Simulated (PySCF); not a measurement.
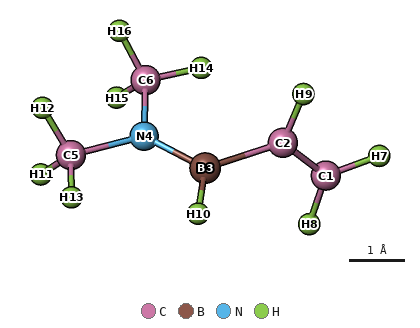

Fig. 1: The input geometry (ball-and-stick view, seen at a tilt; atoms are numbered from 1 in the order of the input).

## C$_{4}$H$_{10}$BN: saddle-point search

The run: saddle-point search of C$_{4}$H$_{10}$BN, SMILES C=CBN(C)C. Method and program: PBE0-D3(BJ)/def2-SVP saddle search from the GFN2-xTB point and Hessian, gas phase (PySCF 2.14.0).

The input:
```
{"job": {"xc": "PBE0", "basis": "def2-SVP", "kind": "refine"}, "charge": 0, "multiplicity": 1}
C      2.720226     0.131706    -0.372224
C      1.758107     0.113309     0.537176
B      0.447603    -0.752050     0.493471
N     -0.754103    -0.195495     0.101479
C     -2.007998    -0.912332     0.064520
C     -0.910388     1.174616    -0.332092
H      3.608878     0.738982    -0.278540
H      2.660431    -0.467175    -1.267862
H      1.891623     0.744344     1.413706
H      0.467796    -1.880423     0.821050
H     -2.416429    -0.921666    -0.951545
H     -2.743312    -0.433994     0.720274
H     -1.860436    -1.937622     0.392395
H      0.052061     1.678824    -0.308515
H     -1.303400     1.211737    -1.353266
H     -1.610659     1.707241     0.319975
```

The first line tells a small driver script what to run in PySCF; the rest is the geometry in Å.

Command:
```bash
OMP_NUM_THREADS=1 python <driver script> task.json out
```

The program's output:
```
step      E/eV     max force
  0     -6465.13184   0.9760
  1     -6465.19260   0.2104
  2     -6465.19528   0.0282
  3     -6465.19527   0.0136
```

Trajectory as extended XYZ (Å, eV, eV/Å), 4 frames, from step=0 to step=3:
```
16
Properties=species:S:1:pos:R:3:forces:R:3 step=0 energy=-6465.13184
C     2.7202    0.1317   -0.3722    0.2130   0.0100  -0.2120
C     1.7581    0.1133    0.5372   -0.5980  -0.2720   0.3230
B     0.4476   -0.7521    0.4935    0.5630   0.7320  -0.1360
N    -0.7541   -0.1955    0.1015   -0.7590   0.2850  -0.2480
C    -2.0080   -0.9123    0.0645    0.4130   0.0820   0.0610
C    -0.9104    1.1746   -0.3321    0.1550  -0.3360   0.1700
H     3.6089    0.7390   -0.2785    0.4370   0.3410   0.0940
H     2.6604   -0.4672   -1.2679   -0.0250  -0.3740  -0.5260
H     1.8916    0.7443    1.4137    0.0970   0.2840   0.3840
H     0.4678   -1.8804    0.8210   -0.0700  -0.9390   0.2570
H    -2.4164   -0.9217   -0.9515   -0.1670  -0.0190  -0.2680
H    -2.7433   -0.4340    0.7203   -0.2530   0.1010   0.1610
H    -1.8604   -1.9376    0.3924    0.0310  -0.3730   0.1160
H     0.0521    1.6788   -0.3085    0.2910   0.2230  -0.0350
H    -1.3034    1.2117   -1.3533   -0.1170   0.0630  -0.2900
H    -1.6107    1.7072    0.3200   -0.2100   0.1900   0.1480
16
Properties=species:S:1:pos:R:3:forces:R:3 step=1 energy=-6465.19260
C     2.7191    0.1379   -0.3793    0.0800  -0.0090  -0.1130
C     1.7739    0.1007    0.5616   -0.1460   0.0210   0.1500
B     0.4445   -0.7312    0.5057    0.1350   0.0670   0.0040
N    -0.7656   -0.1790    0.0934   -0.1350   0.0630  -0.0590
C    -2.0019   -0.9225    0.0651    0.0360   0.0100   0.0060
C    -0.9174    1.1869   -0.3478    0.0080  -0.0280   0.0180
H     3.6324    0.7271   -0.2705    0.0960   0.0630   0.0210
H     2.6252   -0.4267   -1.3110   -0.0090  -0.0510  -0.0840
H     1.9559    0.6936    1.4710    0.0130   0.0080   0.0290
H     0.4339   -1.8871    0.8518   -0.0250  -0.1790   0.0540
H    -2.4216   -0.9529   -0.9546   -0.0330  -0.0070  -0.0510
H    -2.7586   -0.4566    0.7188   -0.0500   0.0150   0.0310
H    -1.8334   -1.9497    0.4038    0.0230  -0.0770   0.0290
H     0.0507    1.6975   -0.3349    0.0720   0.0470  -0.0070
H    -1.3178    1.2259   -1.3746   -0.0220   0.0160  -0.0570
H    -1.6195    1.7362    0.3016   -0.0430   0.0410   0.0280
16
Properties=species:S:1:pos:R:3:forces:R:3 step=2 energy=-6465.19528
C     2.7281    0.1298   -0.3782    0.0240   0.0070  -0.0020
C     1.7735    0.1056    0.5585   -0.0090   0.0060   0.0030
B     0.4449   -0.7282    0.5010   -0.0130  -0.0220   0.0040
N    -0.7698   -0.1746    0.0895    0.0080  -0.0080   0.0090
C    -2.0020   -0.9262    0.0648   -0.0200  -0.0060  -0.0020
C    -0.9221    1.1940   -0.3447   -0.0110   0.0170  -0.0120
H     3.6427    0.7228   -0.2683   -0.0030   0.0000   0.0000
H     2.6416   -0.4499   -1.3036   -0.0010  -0.0130  -0.0250
H     1.9499    0.7119    1.4602    0.0050   0.0080   0.0260
H     0.4283   -1.8932    0.8455    0.0020   0.0050  -0.0020
H    -2.4288   -0.9580   -0.9540    0.0040  -0.0040   0.0050
H    -2.7620   -0.4681    0.7238    0.0070  -0.0050  -0.0030
H    -1.8228   -1.9551    0.4015    0.0040   0.0110  -0.0030
H     0.0479    1.7064   -0.3310   -0.0010  -0.0010  -0.0010
H    -1.3240    1.2402   -1.3729    0.0020   0.0030   0.0030
H    -1.6253    1.7424    0.3078    0.0020   0.0020  -0.0020
16
Properties=species:S:1:pos:R:3:forces:R:3 step=3 energy=-6465.19527
C     2.7342    0.1224   -0.3755   -0.0100  -0.0020  -0.0090
C     1.7738    0.1102    0.5564    0.0030   0.0000   0.0080
B     0.4445   -0.7247    0.4979    0.0080   0.0050  -0.0020
N    -0.7718   -0.1716    0.0900   -0.0090   0.0020  -0.0040
C    -2.0021   -0.9275    0.0641    0.0110   0.0040   0.0040
C    -0.9279    1.1981   -0.3425    0.0070  -0.0090   0.0060
H     3.6491    0.7150   -0.2669    0.0010  -0.0010   0.0010
H     2.6506   -0.4656   -1.2972    0.0010   0.0060   0.0090
H     1.9476    0.7229    1.4555   -0.0040  -0.0050  -0.0110
H     0.4316   -1.8911    0.8366   -0.0030   0.0000   0.0010
H    -2.4290   -0.9594   -0.9543   -0.0010   0.0000  -0.0030
H    -2.7627   -0.4741    0.7251   -0.0010   0.0000   0.0000
H    -1.8174   -1.9559    0.3984   -0.0020   0.0010   0.0000
H     0.0417    1.7112   -0.3315    0.0000   0.0010   0.0000
H    -1.3329    1.2450   -1.3692   -0.0010  -0.0020  -0.0020
H    -1.6292    1.7452    0.3130   -0.0010   0.0010   0.0000
```

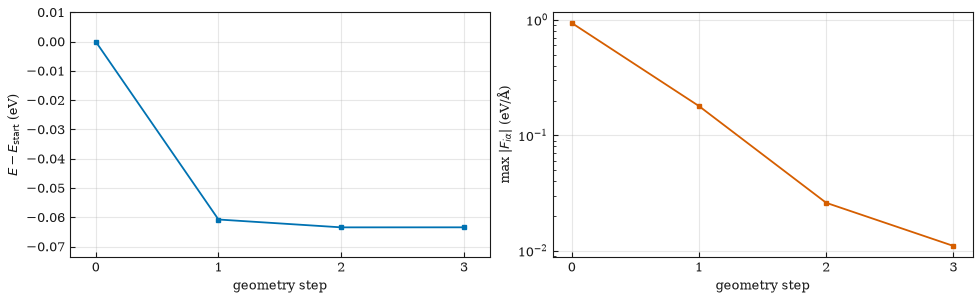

Fig. 2: Progress of the saddle-point search, step by step (steps are counted from 0).

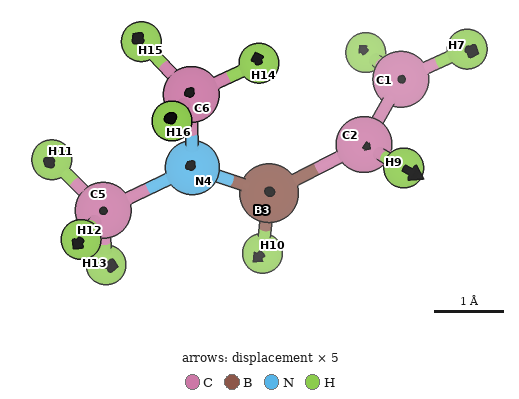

Fig. 3: The starting structure with the displacements as black arrows, magnified 5 times (ball-and-stick view, seen at a tilt). The two geometries are laid on each other by the best rigid fit. H9 moves most after the best rigid fit: 0.073 Å. By element the largest moves are H 0.073 Å, N 0.032 Å, C 0.031 Å, B 0.028 Å. Distances before and after: B3–H10 1.175 → 1.215 Å, B3–N4 1.381 → 1.397 Å, C1–H7 1.080 → 1.095 Å, C1–C2 1.324 → 1.338 Å. After 3 geometry steps the energy has fallen by 0.063 eV. The largest force component goes from 0.94 to 0.011 eV/Å. (Atoms are counted from 1 in the order of the input.)

Summary:

| quantity | value |
| --- | --- |
| outcome | converged |
| total energy | −237.591546 hartree |
| hardware | 1 CPU thread, shared host |
| wall time | 34 s |
| peak memory | 0.61 GiB |

Hardware: one thread of Intel Xeon 6975P-C. The machine was shared with other jobs.
